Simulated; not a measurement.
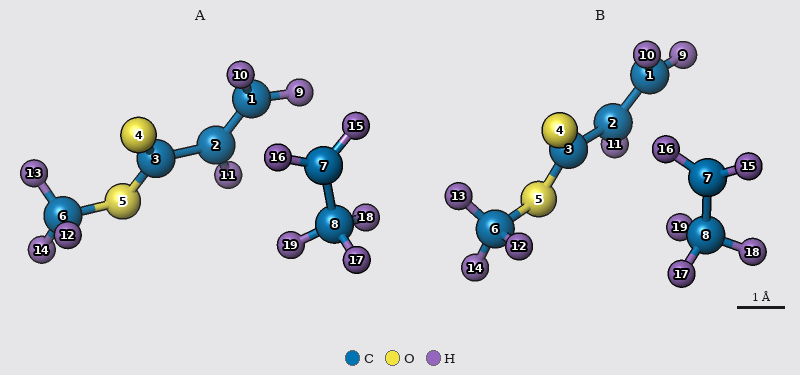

Two geometries of C6H11O2 (multiplicity 2) (started from a transition state, displaced along its imaginary mode), drawn at one scale. One is the start of a relaxation, the other its converged end. The picture is a ball-and-stick view, seen at a tilt.

These are results of an electronic-structure code, UKS PBE0-D4/def2-TZVP, not measurements. (force threshold 0.005 eV/Å; at most 200 steps)

> Which of the two is the end point?

Structure B is the relaxed one. After 55 accepted moves (57 points after the start) the energy has fallen by 0.178 eV. Largest force component: 2.1 eV/Å at the start, 0.0032 eV/Å at the end. The line search rejected the trial steps at points 1, 41 of the run, counted from 0. The forces were under the threshold at step 27 (counted from 0), but the run went on from there. The atom that moves furthest after the best rigid fit is H17 (1.63 Å). Largest moves by element: H 1.63 Å, C 0.83 Å, O 0.46 Å. Some distances before and after: C1–H10 1.102 → 1.084 Å, C1–C2 1.308 → 1.326 Å, C7–H15 1.094 → 1.082 Å, C8–H17 1.107 → 1.101 Å. Bond angles that change, for instance: H9–C1–H10 115.6° → 118.2°. The run took about 170 s of wall time on a shared GPU.

Limits of the set-up: the start holds two separate molecules, 2.6 Å apart at their closest, whose relative position is a soft coordinate.

Hardware: one NVIDIA H100 GPU, with 4 threads (processor not recorded). The GPU was shared with other jobs. The program was a development build.
